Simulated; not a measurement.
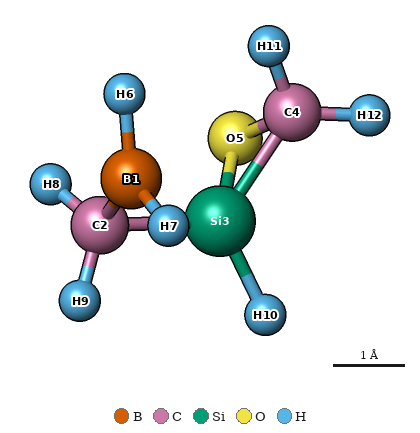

The input geometry (ball-and-stick view, seen at a tilt; atoms are numbered from 1 in the order of the input).

C2H7BOSi: nudged elastic band

- system: C2H7BOSi, SMILES BC[SiH]1CO1
- method: RKS BLYP-D4/def2-SVP

It belongs to a series of runs on one base structure; here: band between the two ends. Figures and captions count atoms from 1; the log counts them from 0 in places.

### Output
```
Engine: dft, aarch64-unknown-linux-gnu
Functional definition: BLYP
  parameter beta = 0.0042
  parameter a = 0.04918
  parameter b = 0.132
  parameter c = 0.2533
  parameter d = 0.349
  exchange = b88_x(beta = beta)
  correlation = lyp_c(a = a, b = b, c = c, d = d)
1215 factors; their error is unknown
mean field evaluation 1: about -12765.8569 eV, gradient 7.5e1 eV
mean field evaluation 2: about -12714.3289 eV, gradient 1.6e2 eV
mean field evaluation 4: about -12779.2174 eV, gradient 1.3e1 eV
mean field evaluation 8: about -12779.5714 eV, gradient 1.5e-1 eV
mean field evaluation 16: about -12779.5081 eV, gradient 1.1e-3 eV
mean field -12779.50805513 eV, -469.6382587643 hartree, gradient 4.1e-5 eV, S^2 0.000000; 0 other end points of the search recorded, 0 dependent functions left out
the calculation of the forces begins
reference -12779.50840462 eV, -469.6382716079 hartree; 23, 23 occupied and 86, 86 virtual orbitals, 1215 factors
1215 factors; their error is unknown
mean field evaluation 32: about -12779.5083 eV, gradient 3.2e-2 eV
mean field -12779.50833722 eV, -469.6382691311 hartree, gradient 4.1e-5 eV, S^2 0.000000; 0 other end points of the search recorded, 0 dependent functions left out
[... from here on the field's lines of each further geometry are left out, up to the last ...]
NEB iter   1: max|band force component| = 2.555e0 eV/Å  barrier→ = 1.0942 eV  barrier← = 1.0942 eV  Δτ_max = 0.1946 Å  (319 SCF iters)
NEB iter   2: max|band force component| = 1.084e0 eV/Å  barrier→ = 0.3620 eV  barrier← = 0.3620 eV  Δτ_max = 0.1496 Å  (276 SCF iters)
NEB iter   3: max|band force component| = 4.988e-1 eV/Å  barrier→ = 0.3053 eV  barrier← = 0.3053 eV  CI = image 4  Δτ_max = 0.1177 Å  (269 SCF iters)
NEB iter   4: max|band force component| = 2.296e-1 eV/Å  barrier→ = 0.2797 eV  barrier← = 0.2797 eV  CI = image 4  Δτ_max = 0.0693 Å  (275 SCF iters)
NEB iter   5: max|band force component| = 1.476e-1 eV/Å  barrier→ = 0.2742 eV  barrier← = 0.2742 eV  CI = image 4  Δτ_max = 0.0643 Å  (277 SCF iters)
NEB iter   6: max|band force component| = 8.135e-2 eV/Å  barrier→ = 0.2721 eV  barrier← = 0.2722 eV  CI = image 4  Δτ_max = 0.0969 Å  (277 SCF iters)
NEB iter   7: max|band force component| = 1.649e-1 eV/Å  barrier→ = 0.2710 eV  barrier← = 0.2711 eV  CI = image 4  Δτ_max = 0.0489 Å  (278 SCF iters)
NEB iter   8: max|band force component| = 9.241e-2 eV/Å  barrier→ = 0.2694 eV  barrier← = 0.2695 eV  CI = image 4  Δτ_max = 0.0490 Å  (282 SCF iters)
NEB iter   9: max|band force component| = 2.247e-1 eV/Å  barrier→ = 0.2674 eV  barrier← = 0.2675 eV  CI = image 4  Δτ_max = 0.0245 Å  (278 SCF iters)
NEB iter  10: max|band force component| = 1.829e-1 eV/Å  barrier→ = 0.2662 eV  barrier← = 0.2662 eV  CI = image 4  Δτ_max = 0.0245 Å  (281 SCF iters)
NEB iter  11: max|band force component| = 1.141e-1 eV/Å  barrier→ = 0.2650 eV  barrier← = 0.2650 eV  CI = image 4  Δτ_max = 0.0245 Å  (283 SCF iters)
NEB iter  12: max|band force component| = 2.673e-2 eV/Å  barrier→ = 0.2636 eV  barrier← = 0.2637 eV  CI = image 4  Δτ_max = 0.0489 Å  (283 SCF iters)
NEB iter  13: max|band force component| = 2.704e-2 eV/Å  barrier→ = 0.2608 eV  barrier← = 0.2609 eV  CI = image 4  Δτ_max = 0.0971 Å  (31 SCF iters)
NEB iter  14: max|band force component| = 1.582e-1 eV/Å  barrier→ = 0.2554 eV  barrier← = 0.2554 eV  CI = image 4  Δτ_max = 0.0980 Å  (30 SCF iters)
NEB iter  15: max|band force component| = 7.117e-2 eV/Å  barrier→ = 0.2504 eV  barrier← = 0.2505 eV  CI = image 4  Δτ_max = 0.1949 Å  (272 SCF iters)
NEB iter  16: max|band force component| = 9.756e-2 eV/Å  barrier→ = 0.2462 eV  barrier← = 0.2462 eV  CI = image 4  Δτ_max = 0.0979 Å  (271 SCF iters)
NEB iter  17: max|band force component| = 9.687e-2 eV/Å  barrier→ = 0.2431 eV  barrier← = 0.2432 eV  CI = image 4  Δτ_max = 0.0977 Å  (275 SCF iters)
NEB iter  18: max|band force component| = 5.139e-1 eV/Å  barrier→ = 0.2447 eV  barrier← = 0.2447 eV  CI = image 4  Δτ_max = 0.0489 Å  (274 SCF iters)
NEB iter  19: max|band force component| = 3.482e-1 eV/Å  barrier→ = 0.2413 eV  barrier← = 0.2414 eV  CI = image 4  Δτ_max = 0.0489 Å  (282 SCF iters)
NEB iter  20: max|band force component| = 3.652e-1 eV/Å  barrier→ = 0.2406 eV  barrier← = 0.2406 eV  CI = image 4  Δτ_max = 0.0245 Å  (276 SCF iters)
NEB iter  21: max|band force component| = 9.147e-2 eV/Å  barrier→ = 0.2407 eV  barrier← = 0.2407 eV  CI = image 4  Δτ_max = 0.0489 Å  (270 SCF iters)
the calculation of the forces begins
reference -12779.50604897 eV, -469.6381850393 hartree; 23, 23 occupied and 86, 86 virtual orbitals, 1215 factors
1215 factors; their error is unknown
mean field evaluation 1600: about -12779.2981 eV, gradient 6.1e-5 eV
mean field -12779.29809648 eV, -469.6305429262 hartree, gradient 2.1e-5 eV, S^2 0.000000; 1 other end points of the search recorded, 0 dependent functions left out
the calculation of the forces begins
reference -12779.29845501 eV, -469.6305561018 hartree; 23, 23 occupied and 86, 86 virtual orbitals, 1215 factors
NEB iter  22: max|band force component| = 3.370e-2 eV/Å  barrier→ = 0.2407 eV  barrier← = 0.2407 eV  CI = image 4  Δτ_max = 0.0000 Å  (533 SCF iters)
```

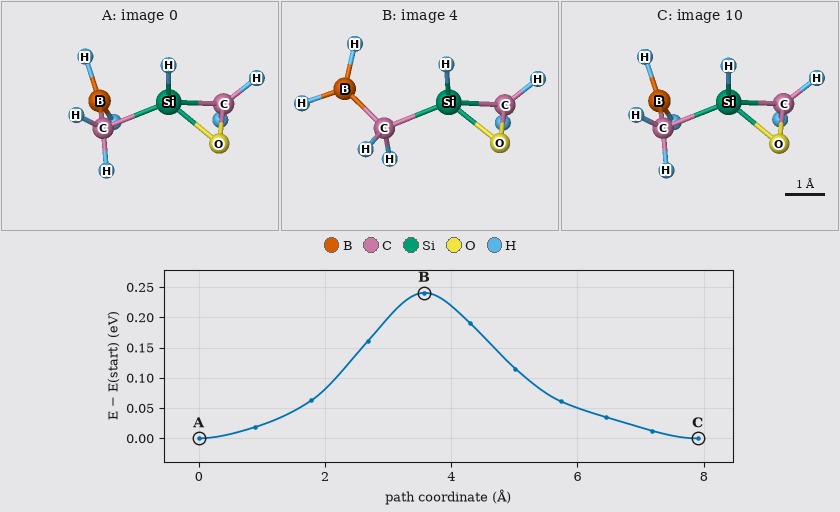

Images of the last band (counted from 0; ball-and-stick, seen at a tilt) above the energy along the path; the line is a cubic interpolation that uses the forces. The highest image is number 4, 0.241 eV above the start and 0.241 eV above the end (the climbing image); start and end have the same energy. The path is 7.90 Å long. The band converged in 22 iterations.

```
Total energy: -12779.80712975 eV, -469.6492495539 hartree
Atom 0 at    -0.901458     1.834915     0.652571 Å, force     0.001633    -0.001611    -0.002637 eV/Å
Atom 1 at    -0.457415     0.368606     1.011929 Å, force    -0.001653     0.000757     0.002638 eV/Å
Atom 2 at     0.880493    -0.401689    -0.057263 Å, force     0.000225     0.003310    -0.003501 eV/Å
Atom 3 at     0.495548    -1.508677    -1.474548 Å, force     0.000809    -0.002420     0.004418 eV/Å
Atom 4 at     0.947697    -2.108719    -0.176934 Å, force    -0.001564     0.001163    -0.003789 eV/Å
Atom 5 at    -1.737789     2.393891     1.334588 Å, force    -0.001039    -0.001283    -0.000412 eV/Å
Atom 6 at    -0.444982     2.442895    -0.297057 Å, force    -0.000216     0.001821     0.001567 eV/Å
Atom 7 at    -1.373839    -0.269321     0.973226 Å, force     0.000452     0.001323    -0.000123 eV/Å
Atom 8 at    -0.185663     0.342218     2.094604 Å, force     0.001276    -0.000925     0.000471 eV/Å
Atom 9 at     2.194380     0.307022     0.020157 Å, force     0.000111    -0.000779     0.001518 eV/Å
Atom 10 at    -0.546301    -1.777666    -1.740171 Å, force    -0.000049    -0.000811    -0.000212 eV/Å
Atom 11 at     1.206330    -1.678674    -2.307001 Å, force     0.000015    -0.000546     0.000062 eV/Å
Dipole moment:    -0.166155     0.312729     0.075969 e Å
this run last wrote the band of iteration 22 to [file]; this run last wrote the band within `neb.f_tol` of iteration 13 to [file]
```

### The last band as extended XYZ (Å, eV, eV/Å)
```
12
Properties=species:S:1:pos:R:3:forces:R:3 image=0 energy=-12780.04745
B    -0.7636    1.4962    0.3322   -0.0039  -0.0073   0.0139
C    -0.1004    0.5408    1.3591    0.0026  -0.0021  -0.0136
Si    0.8540   -0.5093    0.0908    0.0016   0.0111   0.0060
C     0.0362   -1.1967   -1.4178    0.0009   0.0083  -0.0085
O     0.2460   -2.0748   -0.2319   -0.0028  -0.0150   0.0044
H    -1.8644    1.2591   -0.1174   -0.0012  -0.0008  -0.0010
H    -0.1504    2.4538   -0.0957    0.0041   0.0083  -0.0060
H    -0.7739   -0.1470    1.9060   -0.0004   0.0001   0.0014
H     0.6619    0.9896    2.0262    0.0003   0.0017   0.0011
H     2.3343   -0.3489    0.1308   -0.0007  -0.0018   0.0018
H    -1.0314   -1.0167   -1.6458    0.0009  -0.0017   0.0002
H     0.6288   -1.5014   -2.3024   -0.0015  -0.0010   0.0002
12
Properties=species:S:1:pos:R:3:forces:R:3 image=1 energy=-12780.02876
B    -0.7680    1.6495    0.4440   -0.0039  -0.0058  -0.0042
C    -0.2129    0.4752    1.2895    0.0036  -0.0067   0.0016
Si    0.8451   -0.4441    0.0014   -0.0004  -0.0005   0.0042
C     0.1070   -1.3420   -1.4297   -0.0089   0.0117  -0.0002
O     0.5085   -2.1082   -0.2105   -0.0031  -0.0017   0.0014
H    -1.8677    1.5889   -0.0639    0.0022  -0.0160  -0.0144
H    -0.0717    2.6190    0.2114   -0.0037  -0.0021  -0.0037
H    -0.9578   -0.2602    1.6510    0.0069   0.0019   0.0088
H     0.4991    0.7610    2.0909    0.0055   0.0079   0.0028
H     2.2777   -0.0355   -0.0108    0.0045  -0.0070   0.0058
H    -0.9849   -1.3569   -1.6128   -0.0018   0.0124  -0.0026
H     0.7027   -1.6019   -2.3264   -0.0009   0.0059   0.0004
12
Properties=species:S:1:pos:R:3:forces:R:3 image=2 energy=-12779.98462
B    -0.8049    1.7757    0.5801   -0.0068   0.0064  -0.0072
C    -0.3471    0.4192    1.1802    0.0258  -0.0269  -0.0077
Si    0.8099   -0.4056   -0.0808   -0.0106   0.0138  -0.0049
C     0.2377   -1.4758   -1.4644   -0.0077   0.0078   0.0139
O     0.7356   -2.1087   -0.1984   -0.0056  -0.0026   0.0008
H    -1.9599    1.9756    0.2701   -0.0089  -0.0278  -0.0647
H     0.0094    2.6528    0.3634    0.0038   0.0082   0.0397
H    -1.1498   -0.2985    1.4368    0.0097  -0.0016   0.0138
H     0.3348    0.5627    2.0485    0.0171   0.0106   0.0136
H     2.1662    0.2136   -0.1055    0.0044  -0.0034   0.0033
H    -0.8349   -1.6733   -1.6555   -0.0110   0.0112   0.0008
H     0.8799   -1.6929   -2.3404   -0.0103   0.0043  -0.0014
12
Properties=species:S:1:pos:R:3:forces:R:3 image=3 energy=-12779.88675
B    -0.8588    1.8237    0.6425   -0.0125   0.0111  -0.0067
C    -0.4544    0.3687    1.0478    0.0297  -0.0090  -0.0013
Si    0.8215   -0.4197   -0.0930   -0.0157   0.0231  -0.0089
C     0.3875   -1.5245   -1.4958    0.0020  -0.0139   0.0165
O     0.8699   -2.1237   -0.2040   -0.0067  -0.0147  -0.0077
H    -1.9613    2.2667    0.8887   -0.0481  -0.0292  -0.0630
H    -0.0628    2.5602    0.0916    0.0526   0.0222   0.0750
H    -1.3052   -0.3073    1.2609   -0.0108  -0.0133   0.0277
H     0.0914    0.5053    2.0180    0.0270   0.0281  -0.0049
H     2.1345    0.2917   -0.0496   -0.0047  -0.0006  -0.0117
H    -0.6622   -1.7892   -1.7300   -0.0082  -0.0022  -0.0065
H     1.0768   -1.7071   -2.3430   -0.0046  -0.0017  -0.0085
12
Properties=species:S:1:pos:R:3:forces:R:3 image=4 energy=-12779.80677
B    -0.9015    1.8349    0.6526    0.0016  -0.0016  -0.0026
C    -0.4574    0.3686    1.0119   -0.0017   0.0008   0.0026
Si    0.8805   -0.4017   -0.0573    0.0002   0.0033  -0.0035
C     0.4955   -1.5087   -1.4745    0.0008  -0.0024   0.0044
O     0.9477   -2.1087   -0.1769   -0.0016   0.0012  -0.0038
H    -1.7378    2.3939    1.3346   -0.0010  -0.0013  -0.0004
H    -0.4450    2.4429   -0.2971   -0.0002   0.0018   0.0016
H    -1.3738   -0.2693    0.9732    0.0005   0.0013  -0.0001
H    -0.1857    0.3422    2.0946    0.0013  -0.0009   0.0005
H     2.1944    0.3070    0.0202    0.0001  -0.0008   0.0015
H    -0.5463   -1.7777   -1.7402    0.0000  -0.0008  -0.0002
H     1.2063   -1.6787   -2.3070    0.0000  -0.0005   0.0001
12
Properties=species:S:1:pos:R:3:forces:R:3 image=5 energy=-12779.85620
B    -0.9624    1.7990    0.6559    0.0032  -0.0132  -0.0033
C    -0.4828    0.3550    1.0281   -0.0111   0.0114   0.0177
Si    0.9131   -0.3641   -0.0115    0.0076   0.0065   0.0055
C     0.5777   -1.4514   -1.4566    0.0005  -0.0030   0.0084
O     0.9972   -2.0684   -0.1567   -0.0034  -0.0005  -0.0032
H    -1.4561    2.5320    1.4879    0.0520   0.0290   0.0293
H    -0.8891    2.2040   -0.4881   -0.0575  -0.0325  -0.0283
H    -1.3655   -0.2800    0.7531    0.0063   0.0051  -0.0358
H    -0.3327    0.2037    2.1177   -0.0109  -0.0147  -0.0024
H     2.2220    0.3413    0.1313    0.0038  -0.0024   0.0085
H    -0.4553   -1.7215   -1.7546    0.0032   0.0097  -0.0006
H     1.3109   -1.6048   -2.2725    0.0063   0.0047   0.0041
12
Properties=species:S:1:pos:R:3:forces:R:3 image=6 energy=-12779.93196
B    -1.0350    1.7407    0.6462   -0.0020  -0.0030  -0.0046
C    -0.5816    0.3004    1.0264   -0.0107  -0.0083  -0.0024
Si    0.9019   -0.3093    0.0187   -0.0064  -0.0019   0.0123
C     0.6599   -1.3799   -1.4568    0.0074   0.0081  -0.0025
O     1.0406   -2.0073   -0.1505   -0.0049   0.0018   0.0036
H    -1.0586    2.6423    1.4582    0.0693   0.0232  -0.0062
H    -1.3625    1.9886   -0.4975   -0.0552  -0.0243  -0.0004
H    -1.3534   -0.4246    0.6773    0.0004  -0.0097  -0.0090
H    -0.3903    0.1358    2.1067   -0.0053  -0.0047  -0.0020
H     2.1794    0.4266    0.2494   -0.0038   0.0025   0.0111
H    -0.3536   -1.6679   -1.8007    0.0039   0.0097  -0.0042
H     1.4301   -1.5006   -2.2433    0.0072   0.0066   0.0043
12
Properties=species:S:1:pos:R:3:forces:R:3 image=7 energy=-12779.98620
B    -1.1035    1.6427    0.6121    0.0023  -0.0080  -0.0053
C    -0.6507    0.2275    1.0580   -0.0076  -0.0020   0.0073
Si    0.8824   -0.2829    0.0590    0.0028  -0.0006   0.0112
C     0.7299   -1.2623   -1.4898    0.0000   0.0033  -0.0064
O     1.0528   -1.9646   -0.2057   -0.0048  -0.0016  -0.0006
H    -0.7374    2.6349    1.2093    0.0276   0.0046  -0.0220
H    -1.7847    1.7832   -0.3829   -0.0252  -0.0080   0.0073
H    -1.3667   -0.5779    0.7911   -0.0043  -0.0053   0.0058
H    -0.3550    0.1474    2.1257    0.0033   0.0027  -0.0018
H     2.1283    0.4629    0.3983   -0.0016  -0.0031   0.0082
H    -0.2603   -1.5412   -1.9011    0.0027   0.0105  -0.0059
H     1.5420   -1.3251   -2.2398    0.0050   0.0076   0.0022
12
Properties=species:S:1:pos:R:3:forces:R:3 image=8 energy=-12780.01254
B    -1.1510    1.4993    0.5394    0.0005  -0.0038  -0.0065
C    -0.6560    0.1630    1.1490    0.0023  -0.0026   0.0045
Si    0.8841   -0.2976    0.1313   -0.0007  -0.0052  -0.0012
C     0.7560   -1.0817   -1.5293   -0.0024   0.0112  -0.0087
O     1.0048   -1.9413   -0.3292   -0.0042   0.0005   0.0040
H    -0.6673    2.5566    0.8941    0.0070  -0.0022  -0.0151
H    -1.9722    1.5074   -0.3537   -0.0061  -0.0097   0.0005
H    -1.3344   -0.7026    1.0109    0.0002  -0.0019   0.0101
H    -0.2982    0.2284    2.1980    0.0020   0.0064   0.0031
H     2.1389    0.3695    0.5803    0.0009  -0.0084   0.0098
H    -0.2246   -1.2745   -2.0069   -0.0002   0.0096  -0.0023
H     1.5969   -1.0817   -2.2498    0.0007   0.0058   0.0018
12
Properties=species:S:1:pos:R:3:forces:R:3 image=9 energy=-12780.03485
B    -1.1679    1.3388    0.4499    0.0008  -0.0039  -0.0047
C    -0.6506    0.1117    1.2429    0.0015  -0.0005   0.0035
Si    0.8866   -0.3249    0.2081   -0.0006  -0.0058   0.0030
C     0.7589   -0.8838   -1.5452   -0.0024   0.0083  -0.0026
O     0.9263   -1.8988   -0.4622   -0.0047   0.0000  -0.0002
H    -0.6751    2.4358    0.6301    0.0021  -0.0032  -0.0126
H    -2.0072    1.2134   -0.4164    0.0001  -0.0101  -0.0036
H    -1.2925   -0.7904    1.2198    0.0010  -0.0011   0.0092
H    -0.2736    0.3204    2.2646    0.0020   0.0062   0.0026
H     2.1660    0.2165    0.7458    0.0020  -0.0075   0.0053
H    -0.2155   -0.9589   -2.0655   -0.0013   0.0114  -0.0011
H     1.6215   -0.8351   -2.2380   -0.0006   0.0062   0.0012
12
Properties=species:S:1:pos:R:3:forces:R:3 image=10 energy=-12780.04751
B    -0.7741    1.4932    0.3358    0.0040  -0.0013   0.0053
C    -0.0982    0.5405    1.3573   -0.0051   0.0014  -0.0048
Si    0.8576   -0.5089    0.0900   -0.0036  -0.0037  -0.0038
C     0.0427   -1.1934   -1.4215    0.0006  -0.0031   0.0124
O     0.2478   -2.0737   -0.2346    0.0017   0.0084  -0.0067
H    -0.1720    2.4588   -0.0914   -0.0009  -0.0020  -0.0009
H    -1.8743    1.2468   -0.1105    0.0007  -0.0003   0.0000
H    -0.7657   -0.1504    1.9078    0.0016   0.0009   0.0003
H     0.6632    0.9950    2.0217    0.0009   0.0010   0.0005
H     2.3382   -0.3513    0.1354   -0.0020  -0.0011   0.0003
H    -1.0243   -1.0118   -1.6512    0.0020  -0.0006  -0.0019
H     0.6360   -1.5000   -2.3048    0.0000   0.0003  -0.0007
```

The run was set up as follows.

### The input
```yaml
crystal:
  periodic: [false, false, false]
  atoms:
    - { symbol: B, position_ang: [-0.763621, 1.496231, 0.332173] }
    - { symbol: C, position_ang: [-0.100406, 0.540757, 1.359137] }
    - { symbol: Si, position_ang: [0.854031, -0.50931, 0.090767] }
    - { symbol: C, position_ang: [0.03616, -1.19671, -1.417753] }
    - { symbol: O, position_ang: [0.245982, -2.07484, -0.231868] }
    - { symbol: H, position_ang: [-1.864415, 1.259129, -0.117427] }
    - { symbol: H, position_ang: [-0.150366, 2.453838, -0.095726] }
    - { symbol: H, position_ang: [-0.773891, -0.146956, 1.905991] }
    - { symbol: H, position_ang: [0.661861, 0.989642, 2.026161] }
    - { symbol: H, position_ang: [2.334341, -0.348891, 0.130834] }
    - { symbol: H, position_ang: [-1.031431, -1.016665, -1.645827] }
    - { symbol: H, position_ang: [0.628755, -1.501424, -2.302362] }
basis:
  gaussian: { orbitals: def2-SVP }
hamiltonian:
  xc: blyp
  dispersion: d4
neb:
  order_check: false
  images: 9
  f_tol: 0.05
  max_iterations: 60
  initial_path: idpp
  final_atoms:
    - { symbol: B, position_ang: [-0.76931221, 1.49616728, 0.33359856] }
    - { symbol: C, position_ang: [-0.09681148, 0.54266514, 1.3565888] }
    - { symbol: Si, position_ang: [0.85588173, -0.51151846, 0.09098081] }
    - { symbol: C, position_ang: [0.03928978, -1.19540414, -1.41989099] }
    - { symbol: O, position_ang: [0.24111692, -2.07478685, -0.23180009] }
    - { symbol: H, position_ang: [-0.16392936, 2.45920122, -0.094759] }
    - { symbol: H, position_ang: [-1.87018865, 1.2527117, -0.11278355] }
    - { symbol: H, position_ang: [-0.76673456, -0.14535299, 1.90778955] }
    - { symbol: H, position_ang: [0.6657952, 0.99550153, 2.02059539] }
    - { symbol: H, position_ang: [2.33699105, -0.35864989, 0.1365663] }
    - { symbol: H, position_ang: [-1.02701897, -1.01060108, -1.65016634] }
    - { symbol: H, position_ang: [0.63192055, -1.50513246, -2.30261942] }
```

Run as:
```bash
dft run input.yaml --threads 2 --pin off --max-ram 3072MiB --backend cpu --events-out ev --progress --plain --runs-dir out
```

### Summary

| quantity | value |
| --- | --- |
| outcome | converged |
| highest image above the start | 0.241 eV |
| highest image above the end | 0.241 eV |
| hardware | 2 threads of Arm Neoverse V1, 24 GiB of memory available, shared host |
| wall time | 6.2 min (CPU time 12 min) |
| peak memory | 0.15 GiB |

### Remarks

Whether the highest image is a saddle point, and of what order, was not checked.
